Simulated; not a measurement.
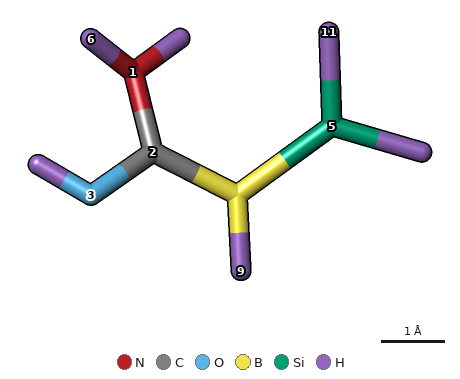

Starting structure of CH₆BNOSi. The picture is a stick view, seen face on.

The start comes from PBE-D4/def2-SVP.

Theory: RKS PBE0-D4/def2-TZVP.

Input
```yaml
crystal:
  periodic: [false, false, false]
  atoms:
    - {symbol: N, position_ang: [0.655293, 0.111568, 1.339458]}
    - {symbol: C, position_ang: [0.501334, -0.705317, 0.259032]}
    - {symbol: O, position_ang: [1.400476, -1.701484, 0.160035]}
    - {symbol: B, position_ang: [-0.610471, -0.595754, -0.789184]}
    - {symbol: Si, position_ang: [-1.329749, 1.111892, -1.091946]}
    - {symbol: H, position_ang: [1.587735, 0.290903, 1.727678]}
    - {symbol: H, position_ang: [-0.017449, 0.877728, 1.427657]}
    - {symbol: H, position_ang: [1.952937, -1.754974, 0.967927]}
    - {symbol: H, position_ang: [-0.888358, -1.562867, -1.469189]}
    - {symbol: H, position_ang: [-2.343362, 1.511860, -2.127324]}
    - {symbol: H, position_ang: [-0.842887, 2.359545, -0.383543]}
basis:
  gaussian: {orbitals: def2-TZVP}
hamiltonian: {xc: pbe0, dispersion: d4}
relax: {f_tol: 0.005, max_steps: 150}
```

Command:
```bash
dft run in.yaml --threads 4 --pin off --events-out ev --progress --plain --max-ram 10444MiB
```

**Predict the outcome.**

After 6 accepted moves (8 points after the start) the energy has fallen by 4.74 kJ/mol. The largest force component goes from 0.7 to 0.0032 eV/Å. The line search rejected the trial steps at points 5, 7 of the run, counted from 0. The atom that moves furthest after the best rigid fit is H11 (0.050 Å). Largest moves by element: H 0.050 Å, O 0.030 Å, Si 0.027 Å, N 0.023 Å, C 0.018 Å, B 0.006 Å. Near-neighbour distances that change, for instance: B4–Si5 1.878 → 1.855 Å, B4–H9 1.214 → 1.193 Å, Si5–H11 1.515 → 1.495 Å, Si5–H10 1.503 → 1.485 Å. The run took 25 s on 4 threads of Arm Neoverse V2, on a shared host.

Step by step:

```
step  E − E(0), kJ/mol  largest force component, eV/Å      note
   0              0.00                         0.7037          
   1             -4.31                         0.2277          
   2             -4.64                         0.1124          
   3             -4.71                         0.0493          
   4             -4.74                         0.0139          
   5             -4.72                         0.0650  rejected
   6             -4.74                         0.0191          
   7             -4.73                         0.0136  rejected
   8             -4.74                         0.0032
```

The structure at the end:

```xyz
11

N     0.6460    0.1175    1.3190
C     0.4898   -0.6932    0.2534
O     1.3878   -1.6749    0.1624
B    -0.6128   -0.5960   -0.7841
Si   -1.3130    1.0964   -1.0773
H     1.5678    0.2898    1.6937
H    -0.0148    0.8731    1.4073
H     1.9285   -1.7379    0.9598
H    -0.8755   -1.5506   -1.4497
H    -2.3039    1.5021   -2.1057
H    -0.8344    2.3167   -0.3582
```

After the run, drawn alike:

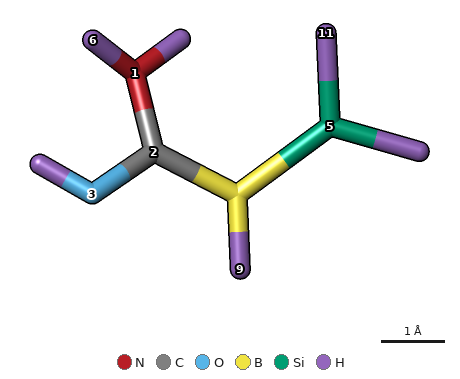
